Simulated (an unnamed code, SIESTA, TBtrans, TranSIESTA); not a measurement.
**2 layers of Ca in Na(110), on the host's in-plane sites: electron transport**

Which level of theory is enough for the transmission of 2 layers of Ca in Na(110), on the host's in-plane sites? The current runs along the third cell vector; the first and last atoms are layers of the leads.

Method: PBE, numerical atomic orbitals (DZP), PseudoDojo norm-conserving files converted to PSML; other levels are named step by step, in the first sound run; inputs show where later runs differ, in SIESTA 5.4.2, TranSIESTA 5.4.2, TBtrans 5.4.2 and the unnamed code.

### Step 1. Starting point

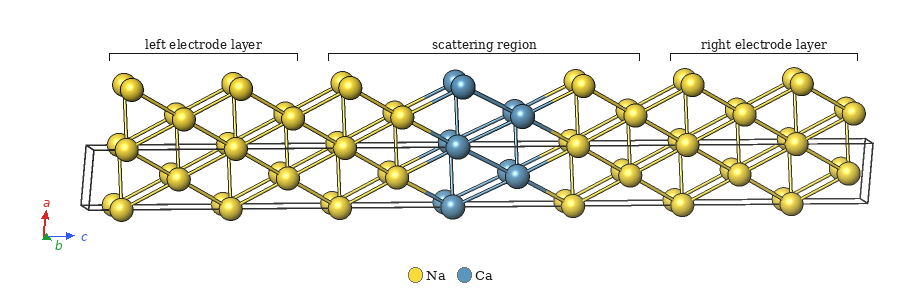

Start, viewed from the side, with the c axis across the page; sodium yellow, calcium blue. 2×1×1 cells are drawn. Some periodic images of atoms are drawn too.

The cell holds 14 atoms: 12 Na and 2 Ca. Cell: a = 4.200 Å, b = 3.637 Å, c = 42.380 Å, α = 90.0°, β = 90.0°, γ = 54.7°. Regions: left electrode layer, 4 atoms (4 Na); scattering region, 6 atoms (4 Na and 2 Ca); right electrode layer, 4 atoms (4 Na). The structure's axis is c.

Coordinates:

```xyz
14
Lattice="4.2000 0.0000 0.0000 2.1000 2.9698 0.0000 0.0000 0.0000 42.3804" Properties=species:S:1:pos:R:3 pbc="T T T"
Na    0.0000    0.0000    1.4849
Na    2.1000    0.0000    4.4548
Na    0.0000    0.0000    7.4246
Na    2.1000    0.0000   10.3945
Na    0.0000    0.0000   13.3643
Na    2.1000    0.0000   16.3342
Ca    0.0000    0.0000   19.5046
Ca    2.1000    0.0000   22.8758
Na    0.0000    0.0000   26.0462
Na    2.1000    0.0000   29.0161
Na    0.0000    0.0000   31.9859
Na    2.1000    0.0000   34.9558
Na    0.0000    0.0000   37.9256
Na    2.1000    0.0000   40.8955
```

### Step 2. One principal layer of the lead

First the electrode alone: a periodic run of one principal layer, saved for the self-energies. Its Fermi level is the reference for all that follows.

Input file ELEC.fdf:

```
SystemLabel ELEC
NumberOfAtoms 4
NumberOfSpecies 2
%block ChemicalSpeciesLabel
  1 11 Na
  2 20 Ca
%endblock ChemicalSpeciesLabel
LatticeConstant 1.0 Ang
%block LatticeVectors
  4.200000 0.000000 0.000000
  2.100000 2.969848 0.000000
  0.000000 0.000000 11.879394
%endblock LatticeVectors
AtomicCoordinatesFormat Ang
%block AtomicCoordinatesAndAtomicSpecies
  0.000000 0.000000 1.484924 1
  2.100000 0.000000 4.454773 1
  0.000000 0.000000 7.424621 1
  2.100000 0.000000 10.394470 1
%endblock AtomicCoordinatesAndAtomicSpecies
XC.Functional GGA
XC.Authors PBE
PAO.BasisSize DZP
PAO.EnergyShift 0.01 Ry
PAO.SplitNorm 0.15
Mesh.Cutoff 300 Ry
ElectronicTemperature 300 K
Spin non-polarized
MaxSCFIterations 200
SCF.MustConverge true
SCF.DM.Tolerance 0.0001
SCF.H.Tolerance 0.001 eV
SCF.Mixer.Method Pulay
SCF.Mixer.Weight 0.05
SCF.Mixer.History 10
WriteMullikenPop 1
%block kgrid.MonkhorstPack
  6 0 0 0.0
  0 8 0 0.0
  0 0 8 0.0
%endblock kgrid.MonkhorstPack
Diag.ParallelOverK true
TS.HS.Save true
TS.DE.Save true
```

Command:

```console
$ OMP_NUM_THREADS=1 mpirun -n 4 siesta ELEC.fdf > dzp.lead.out
```

The program printed:

```text
[set-up: chosen lines alone; mixer, timer, moment and ruler lines and repeats of a warning are left out throughout]
                           *  WELCOME TO SIESTA  *
reinit: Reading from file ELEC.fdf
reinit: System Label: ELEC
Semicore shell(s) with  8 electrons included in the valence for Na
Semicore shell(s) with  8 electrons included in the valence for Ca
%block PAO.Basis                 # Define Basis set
# WARNING: This information might be incomplete!
Na                    4                    # Species label, number of l-shells
 n=2   0   1                         # n, l, Nzeta
   2.609
   1.000
 n=3   0   2                         # n, l, Nzeta
   8.808      6.635
   1.000      1.000
 n=2   1   1                         # n, l, Nzeta
   3.003
   1.000
 n=3   1   1                         # n, l, Nzeta
   8.808
   1.000
Ca                    4                    # Species label, number of l-shells
 n=3   0   1                         # n, l, Nzeta
   3.189
   1.000
 n=4   0   2                         # n, l, Nzeta
   8.412      6.393
   1.000      1.000
 n=3   1   1                         # n, l, Nzeta
   3.626
   1.000
 n=4   1   1                         # n, l, Nzeta
   8.412
   1.000
%endblock PAO.Basis
siesta: System type = bulk
initatomlists: Number of atoms, orbitals, and projectors:      4    36    32
redata: Spin configuration                          = none
redata: Mesh Cutoff                                 =   300.0000 Ry
redata: Max. number of SCF Iter                     =      200
Total number of electrons:    36.000000
siesta: k-grid: Number of k-points = 223
Attempting to read DM from file... Failed...
InitMesh: MESH = 40 x 36 x 144 = 207360
InitMesh: Mesh cutoff (required, used) =   300.000   330.900 Ry
[...]
iscf     Eharris(eV)        E_KS(eV)     FreeEng(eV)     dDmax    Ef(eV) dHmax(eV)
   scf:    1    -4973.538271    -4972.946011    -4972.950490  0.527511 -3.144149  2.258335
   scf:    2    -4972.965218    -4972.955638    -4972.960117  0.003436 -3.149838  2.123905
   scf:    3    -4973.086410    -4973.026294    -4973.030762  0.051736 -3.238092  0.020508
   scf:    4    -4973.023941    -4973.025205    -4973.029672  0.006914 -3.253671  0.272155
   scf:    5    -4973.027233    -4973.026298    -4973.030767  0.006387 -3.244132  0.001078
mix: Pulay -- inversion failed, > SVD [rank/size] 2 / 4
   scf:    6    -4973.026298    -4973.026298    -4973.030767  0.000025 -3.244096  0.000013
SCF Convergence by DM+H criterion
max |DM_out - DM_in|         :     0.0000252608
max |H_out - H_in|      (eV) :     0.0000128665
SCF cycle converged after 6 iterations
[...]
siesta: E_KS(eV) =            -4973.0263
[...]
Max    0.000003    constrained
[...]
siesta: Final energy (eV):
siesta:  Band Struct. =   -1141.735637
siesta:       Kinetic =    3028.164407
siesta:       Hartree =    2211.871726
siesta:         Edftu =       0.000000
siesta:       Eso     =       0.000000
siesta:    Ext. field =       0.000000
siesta:         Exch. =    -706.290524
siesta:         Corr. =     -40.399094
siesta:     Bulk bias =       0.000000
siesta:   Exch.-corr. =    -746.689618
siesta:  Ion-electron =   -7624.785087
siesta:       Ion-ion =   -1841.587726
siesta:       Ekinion =       0.000000
siesta: D3 dispersion =       0.000000
siesta:         Total =   -4973.026298
siesta:         Fermi =      -3.244096
[...]
WARNING: BASIS_ENTHALPY and BASIS_HARRIS_ENTHALPY files are deprecated. They will be removed in future releases.
[...]
Mulliken Atomic Populations:
Atom #   charge [q] valence [e]  Species
     1    -0.000000    9.000000  Na
     2     0.000000    9.000000  Na
     3    -0.000000    9.000000  Na
     4     0.000000    9.000000  Na
--------------------
 Total    -0.000000
[...]
Job completed
Job completed
```

The job ended after 3 s (4 MPI ranks of Arm Neoverse V2, shared host; peak memory 0.74 GiB).

Numbers from this step:

| Quantity | Value |
| --- | --- |
| free energy | -4973.0308 eV |
| Fermi energy | -3.244 eV |
| orbitals | 36 |
| largest coupling past the next principal layer | 0 eV |

SIESTA lists orbital radii in bohr. The longest on the lead's atoms, 8.81 bohr, is 4.66 Å, so two such orbitals overlap up to 9.32 Å; the nearest atoms of layers two apart are 15.00 Å apart. The projectors of the pseudopotentials let the Hamiltonian reach a little farther than the overlap.

A principal layer may touch only the next one. The stored Hamiltonian has no element past the next layer.

### Step 3. Self-consistent junction, 0 V, case PBE, DZP

This step: PBE, numerical atomic orbitals (DZP), PseudoDojo norm-conserving files converted to PSML; open system by non-equilibrium Green functions (TranSIESTA 5.4.2).

Now the junction itself. A periodic cycle gives a start, then the density is found from Green functions with open boundaries, summed on a complex contour that starts below the deepest valence shell.

Input file DEV.fdf:

```
SystemLabel DEV
NumberOfAtoms 14
NumberOfSpecies 2
%block ChemicalSpeciesLabel
  1 11 Na
  2 20 Ca
%endblock ChemicalSpeciesLabel
LatticeConstant 1.0 Ang
%block LatticeVectors
  4.200000 0.000000 0.000000
  2.100000 2.969848 0.000000
  0.000000 0.000000 42.380413
%endblock LatticeVectors
AtomicCoordinatesFormat Ang
%block AtomicCoordinatesAndAtomicSpecies
  0.000000 0.000000 1.484924 1
  2.100000 0.000000 4.454773 1
  0.000000 0.000000 7.424621 1
  2.100000 0.000000 10.394470 1
  0.000000 0.000000 13.364318 1
  2.100000 0.000000 16.334167 1
  0.000000 0.000000 19.504649 2
  2.100000 0.000000 22.875764 2
  0.000000 0.000000 26.046247 1
  2.100000 0.000000 29.016095 1
  0.000000 0.000000 31.985943 1
  2.100000 0.000000 34.955792 1
  0.000000 0.000000 37.925640 1
  2.100000 0.000000 40.895489 1
%endblock AtomicCoordinatesAndAtomicSpecies
XC.Functional GGA
XC.Authors PBE
PAO.BasisSize DZP
PAO.EnergyShift 0.01 Ry
PAO.SplitNorm 0.15
Mesh.Cutoff 300 Ry
ElectronicTemperature 300 K
Spin non-polarized
MaxSCFIterations 200
SCF.MustConverge true
SCF.DM.Tolerance 0.002
SCF.H.Tolerance 0.03 eV
TS.SCF.DM.Tolerance 0.0001
TS.SCF.H.Tolerance 2.205e-04 Ry
SCF.Mixer.Method Pulay
SCF.Mixer.Weight 0.05
SCF.Mixer.History 10
WriteMullikenPop 1
%block kgrid.MonkhorstPack
  6 0 0 0.0
  0 8 0 0.0
  0 0 2 0.0
%endblock kgrid.MonkhorstPack
%block TS.Elecs
  Left
  Right
%endblock TS.Elecs
%block TS.Elec.Left
  HS ELEC.TSHS
  DM-init bulk
  chemical-potential Left
  semi-inf-direction -A3
  electrode-position 1
  bulk true
  Eta 0.0001 eV
  Out-of-core true
  tbt.Out-of-core false
%endblock TS.Elec.Left
%block TS.Elec.Right
  HS ELEC.TSHS
  DM-init bulk
  chemical-potential Right
  semi-inf-direction +A3
  electrode-position end -1
  bulk true
  Eta 0.0001 eV
  Out-of-core true
  tbt.Out-of-core false
%endblock TS.Elec.Right
%block TS.ChemPots
  Left
  Right
%endblock TS.ChemPots
%block TS.ChemPot.Left
  mu V/2
  contour.eq
    begin
      C-Left
      T-Left
    end
%endblock TS.ChemPot.Left
%block TS.Contour.C-Left
  part circle
  from -80.0 eV + V/2 to -10 kT + V/2
  points 40
  method g-legendre
%endblock TS.Contour.C-Left
%block TS.Contour.T-Left
  part tail
  from prev to inf
  points 10
  method g-fermi
%endblock TS.Contour.T-Left
%block TS.ChemPot.Right
  mu -V/2
  contour.eq
    begin
      C-Right
      T-Right
    end
%endblock TS.ChemPot.Right
%block TS.Contour.C-Right
  part circle
  from -80.0 eV - V/2 to -10 kT - V/2
  points 40
  method g-legendre
%endblock TS.Contour.C-Right
%block TS.Contour.T-Right
  part tail
  from prev to inf
  points 10
  method g-fermi
%endblock TS.Contour.T-Right
TS.Elecs.Neglect.Principal true
TS.Contours.Eq.Pole 2.5 eV
%block TS.Contours.nEq
  neq
%endblock TS.Contours.nEq
%block TS.Contour.nEq.neq
  part line
  from -|V|/2 - 5 kT to |V|/2 + 5 kT
  delta 0.02 eV
  method mid-rule
%endblock TS.Contour.nEq.neq
Diag.ParallelOverK true
SaveElectrostaticPotential true
DM.UseSaveDM true
SolutionMethod transiesta
TS.Voltage 0 eV
TS.SCF.dQ.Converge false
TS.Contours.nEq.Eta 0.005 eV
```

Command:

```console
$ OMP_NUM_THREADS=1 mpirun -n 4 siesta DEV.fdf > dzp.scf0.out
```

The program printed:

```text
[set-up: chosen lines alone; mixer, timer, moment and ruler lines and repeats of a warning are left out throughout]
                           *  WELCOME TO SIESTA  *
reinit: Reading from file DEV.fdf
reinit: System Label: DEV
Semicore shell(s) with  8 electrons included in the valence for Na
Semicore shell(s) with  8 electrons included in the valence for Ca
# WARNING: This information might be incomplete!
siesta: System type = bulk
initatomlists: Number of atoms, orbitals, and projectors:     14   126   132
redata: Spin configuration                          = none
redata: Mesh Cutoff                                 =   300.0000 Ry
redata: Max. number of SCF Iter                     =      200
Total number of electrons:   128.000000
siesta: k-grid: Number of k-points = 58
Electrode: Left has very few k-points in the semi-infinite direction, at least 20 is recommended.
ts: Voltage                                         =    0.0000 Volts
ts: Electronic temperature                          =  300.000000 K
ts: Solution method                                 =    BTD
ts:           >> Electrodes <<
ts: >> Left
ts:   Semi-infinite direction for electrode         = negative wrt. E3
ts:   Chemical shift                                =    0.000000 eV
ts:   Electronic temperature                        =  300.000000 K
ts:   Bulk H, S in electrode region                 =    T
ts: >> Right
ts:   Semi-infinite direction for electrode         = positive wrt. E3
ts:   Chemical shift                                =    0.000000 eV
ts:   Electronic temperature                        =  300.000000 K
ts:   Bulk H, S in electrode region                 =    T
ts:            >> Residual contour <<
ts:    Number of poles                              =   16
ts:          >> Equilibrium contour <<
 Left principal cell is perfect!
 Right principal cell is perfect!
Attempting to read DM, EDM from TSDE file... Failed...
Attempting to read DM from file... Failed...
transiesta: Initialization run using siesta
InitMesh: MESH = 40 x 36 x 480 = 691200
InitMesh: Mesh cutoff (required, used) =   300.000   330.900 Ry
[...]
iscf     Eharris(eV)        E_KS(eV)     FreeEng(eV)     dDmax    Ef(eV) dHmax(eV)
   scf:    1   -17015.405253   -17021.162086   -17021.181460  0.916693 -3.107783 20.871402
   scf:    2   -16934.400517   -16996.979705   -16996.999629  0.362596 -3.498759 78.298092
   scf:    3   -17025.730609   -17022.593385   -17022.614903  0.238065 -3.159790  4.086407
   scf:    4   -17022.426186   -17022.673409   -17022.693771  0.045251 -3.155446  6.600953
   scf:    5   -17021.023733   -17022.345463   -17022.368116  0.074654 -3.275564 11.054483
   scf:    6   -16982.877020   -17011.194612   -17011.211417  0.287324 -3.077028 54.526169
   scf:    7   -16925.130104   -17000.911659   -17000.930176  0.517144 -3.658498 73.306455
   scf:    8   -17028.123148   -17022.593685   -17022.615876  0.324682 -3.415897 10.264638
   scf:    9   -17013.179952   -17020.446615   -17020.464597  0.156251 -3.301253 25.224870
   scf:   10   -17023.140313   -17021.953876   -17021.972552  0.032386 -3.345900 16.135768
   scf:   11   -17023.317677   -17022.775834   -17022.795502  0.031832 -3.365797  8.097392
   scf:   12   -17019.226881   -17022.092299   -17022.114578  0.123287 -3.430393 14.795762
   scf:   13   -17023.311165   -17022.839205   -17022.861474  0.049253 -3.416816  6.815492
   scf:   14   -17021.793415   -17022.774813   -17022.794793  0.072158 -3.389098  7.827790
   scf:   15   -17022.929361   -17022.855743   -17022.875998  0.005366 -3.391544  6.525678
   scf:   16   -17023.082325   -17022.990407   -17023.011389  0.013948 -3.398471  3.361834
   scf:   17   -17023.051271   -17023.026853   -17023.048196  0.008458 -3.402105  1.695413
   scf:   18   -17023.033505   -17023.038659   -17023.060366  0.010702 -3.406654  0.282554
   scf:   19   -17023.005623   -17023.029223   -17023.050623  0.009290 -3.404639  1.523137
   scf:   20   -17023.042138   -17023.038496   -17023.060104  0.005936 -3.406997  0.385878
   scf:   21   -17023.039246   -17023.038967   -17023.060612  0.001253 -3.407774  0.180499
   scf:   22   -17023.039069   -17023.039025   -17023.060684  0.000349 -3.408137  0.120197
   scf:   23   -17023.039069   -17023.039054   -17023.060727  0.000384 -3.408398  0.061731
   scf:   24   -17023.039046   -17023.039059   -17023.060743  0.000376 -3.408824  0.003907
SCF Convergence by DM+H criterion
max |DM_out - DM_in|         :     0.0003760413
max |H_out - H_in|      (eV) :     0.0039068316
SCF cycle converged after 24 iterations
[...]
*  WELCOME TO TRANSIESTA  *
[...]
transiesta: Initializing bulk DM in electrodes.
[...]
transiesta: Charge distribution, target =    128.00000
Total charge                  [Q]  :    127.99952
Device                        [D]  :     55.86007
Left                          [E1] :    35.85416
Left                 / device [C1] :     0.14265
Right                         [E2] :    35.85416
Right                / device [C2] :     0.14265
Other                         [O]  :      0.14584
Excess charge                [dQ]  : -4.75515E-04
[... further lines left out ...]
ts-q:    55.859    35.854     0.153    35.854     0.146  0.125E-01
ts-scf:    6   -19856.346391   -19856.886378   -19856.886378  0.012031 -3.408824  0.609505
ts-q:    55.859    35.854     0.148    35.854     0.153  0.136E-01
ts-scf:    7   -19856.890598   -19856.890900   -19856.890900  0.003036 -3.408824  0.480353
ts-q:    55.857    35.854     0.148    35.854     0.148  0.746E-02
ts-scf:    8   -19856.784789   -19856.838808   -19856.838808  0.002072 -3.408824  0.197228
ts-q:    55.854    35.854     0.144    35.854     0.139 -0.832E-02
ts-scf:    9   -19856.514953   -19856.679811   -19856.679811  0.002433 -3.408824  0.367374
ts-q:    55.860    35.854     0.144    35.854     0.150  0.822E-02
ts-scf:   10   -19856.841091   -19856.761860   -19856.761860  0.005133 -3.408824  0.413957
ts-q:    55.859    35.854     0.147    35.854     0.147  0.721E-02
ts-scf:   11   -19856.744833   -19856.753841   -19856.753841  0.001137 -3.408824  0.153396
ts-q:    55.857    35.854     0.144    35.854     0.144 -0.167E-02
ts-scf:   12   -19856.623309   -19856.689720   -19856.689720  0.001521 -3.408824  0.043467
ts-q:    55.857    35.854     0.145    35.854     0.144  0.222E-03
ts-scf:   13   -19856.718884   -19856.704155   -19856.704155  0.000533 -3.408824  0.085381
ts-q:    55.857    35.854     0.143    35.854     0.143 -0.286E-02
ts-scf:   14   -19856.658505   -19856.681744   -19856.681744  0.000694 -3.408824  0.051341
ts-q:    55.856    35.854     0.143    35.854     0.143 -0.297E-02
ts-scf:   15   -19856.679996   -19856.680883   -19856.680883  0.000047 -3.408824  0.057841
ts-q:    55.857    35.854     0.144    35.854     0.144 -0.166E-03
ts-scf:   16   -19856.722972   -19856.701667   -19856.701667  0.000448 -3.408824  0.001281
ts-q:    55.857    35.854     0.144    35.854     0.144 -0.178E-03
ts-scf:   17   -19856.701587   -19856.701628   -19856.701628  0.000008 -3.408824  0.000944
SCF Convergence by DM+H criterion
max |DM_out - DM_in|         :     0.0000076034
max |H_out - H_in|      (eV) :     0.0009442627
     Q(TS) - Q(dev)          :    -0.0001782193
SCF cycle converged after 17 iterations
[...]
siesta: E_KS(eV) =           -17023.1478
[...]
Max    0.085600    constrained
[...]
Max    0.065989    constrained
[...]
transiesta: Charge distribution, target =    128.00000
Total charge                  [Q]  :    127.99982
Device                        [D]  :     55.85732
Left                          [E1] :    35.85416
Left                 / device [C1] :     0.14417
Right                         [E2] :    35.85416
Right                / device [C2] :     0.14417
Other                         [O]  :      0.14584
Excess charge                [dQ]  : -1.78219E-04
[...]
siesta: Final energy (eV):
siesta:  Band Struct. =   -3988.846735
siesta:       Kinetic =    9790.326120
siesta:       Hartree =    7141.462250
siesta:         Edftu =       0.000000
siesta:       Eso     =       0.000000
siesta:    Ext. field =       0.000000
siesta:         Exch. =   -2486.289265
siesta:         Corr. =    -147.877541
siesta:     Bulk bias =       0.000000
siesta:   Exch.-corr. =   -2634.166806
siesta:  Ion-electron =  -24784.520201
siesta:       Ion-ion =   -6536.249210
siesta:       Ekinion =       0.000000
siesta: D3 dispersion =       0.000000
siesta:         Total =  -17023.147847
ts:         E-dN  =       0.000000
ts:     Band Stru =   -1691.257985
ts:       Kinetic =    3733.971917
ts:      Ion-elec =  -21561.719778
ts:         Total =  -19856.701628
siesta:         Fermi =      -3.408824
siesta: Atomic forces (eV/Ang):
siesta:      1   -0.000000    0.000000    0.069958
siesta:      2   -0.000000   -0.000000   -0.014050
siesta:      3    0.000000    0.000000   -0.056521
siesta:      4   -0.000000   -0.000000    0.085600
siesta:      5   -0.000000    0.000000   -0.065989
siesta:      6    0.000000    0.000000   -0.012140
siesta:      7    0.000000   -0.000000    0.038108
siesta:      8    0.000000   -0.000000   -0.038100
siesta:      9    0.000000    0.000000    0.012178
siesta:     10   -0.000000    0.000000    0.065954
siesta:     11   -0.000000   -0.000000   -0.085566
siesta:     12    0.000000    0.000000    0.056501
siesta:     13   -0.000000   -0.000000    0.014032
siesta:     14   -0.000000   -0.000000   -0.069976
siesta: ----------------------------------------
siesta:    Tot    0.000000    0.000000   -0.000010
[...]
WARNING: BASIS_ENTHALPY and BASIS_HARRIS_ENTHALPY files are deprecated. They will be removed in future releases.
[...]
Mulliken Atomic Populations:
Atom #   charge [q] valence [e]  Species
     1    -0.000000    9.000000  Na
     2     0.000000    9.000000  Na
     3     0.000463    8.999537  Na
     4     0.000371    8.999629  Na
     5    -0.030983    9.030983  Na
     6    -0.027549    9.027549  Na
     7     0.057779    9.942221  Ca
     8     0.057783    9.942217  Ca
     9    -0.027556    9.027556  Na
    10    -0.030967    9.030967  Na
    11     0.000374    8.999626  Na
    12     0.000463    8.999537  Na
    13    -0.000000    9.000000  Na
    14     0.000000    9.000000  Na
--------------------
 Total     0.000178
[...]
Job completed
Job completed
```

The job ended after 31 s (4 MPI ranks; peak memory 0.93 GiB).

Numbers from this step:

```yaml
orbitals: 126
excess_charge_of_the_open_region: -1.78e-4 e
```

The open region is not held to a fixed charge; it ends 1.8e-4 electron under neutrality, which is small.

(Continued in part 2 of 5.)

[Logs are printed without paths, hosts, clocks, repeated set-up lines and the standing remarks that a program may print on its own settings, such as how far it seeks lower states.]

[Hosts, paths, dates, database ids (printed as entryN), source tags and the programs' standing remarks are cut or masked in the printed files.]

[The hand estimate by Mott's formula is printed only where it lies within 25 % of the full integral.]
